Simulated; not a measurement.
# GeW3: the cost of one run

Method: DFT PBE, scalar-relativistic, plane waves, PAW.

## (1) The structure to begin with

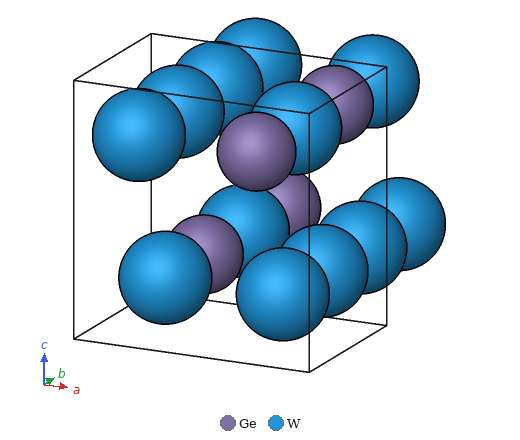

The starting structure, seen slightly off an axis (germanium purple, tungsten blue). 1×2×1 cells are drawn.

Coordinates:

```
CELL_PARAMETERS angstrom
5.76889 0.00000 0.00000
-2.88445 4.99601 0.00000
0.00000 0.00000 4.63042
ATOMIC_POSITIONS crystal
Ge 0.33333 0.66667 0.25000
Ge 0.66667 0.33333 0.75000
W 0.83300 0.66600 0.25000
W 0.16700 0.83300 0.75000
W 0.33400 0.16700 0.25000
W 0.16700 0.33400 0.75000
W 0.83300 0.16700 0.25000
W 0.66600 0.83300 0.75000
```

This is candidate A: Ni3Sn (D0_19) type (P6_3/mmc, No. 194).

(A quick probe on a coarse mesh, which set the mesh and smearing, is not shown.)

## (3) A loose first relaxation (candidate A)

The input, input.yaml:

```yaml
crystal:
  lattice:
    - [5.7688905557, 0.0, 0.0]
    - [-2.8844452778, 4.9960057729, 0.0]
    - [0.0, 0.0, 4.6304247664]
  atoms:
    - { symbol: Ge, position: [0.3333333333, 0.6666666667, 0.25] }
    - { symbol: Ge, position: [0.6666666667, 0.3333333333, 0.75] }
    - { symbol: W, position: [0.833, 0.666, 0.25] }
    - { symbol: W, position: [0.167, 0.833, 0.75] }
    - { symbol: W, position: [0.334, 0.167, 0.25] }
    - { symbol: W, position: [0.167, 0.334, 0.75] }
    - { symbol: W, position: [0.833, 0.167, 0.25] }
    - { symbol: W, position: [0.666, 0.833, 0.75] }
basis:
  ecutwfc: 420
kpoints:
  mp_grid: { grid: [3, 3, 4] }
hamiltonian:
  xc: pbe
scf:
  occupations: { method: gaussian, width: 0.1 }
  lower_state_search: "off"
output:
  forces: true
  stress: true
  eigenvalues: true
relax:
  adjacent_minimum: "off"
  f_tol: 0.04
  max_steps: 70
  cell: { stress_tol: 0.4 }
```

Command:

```
dft run input.yaml --threads 1 --pin off --max-ram 2560MiB --backend cpu --events-out ev --progress --plain --runs-dir out
```

What time and memory should one allow on 1 thread of Intel Xeon Platinum 8259CL at 2.50GHz (Skylake/Cascade Lake), shared host?

About 42 s, with a peak of 0.49 GiB.
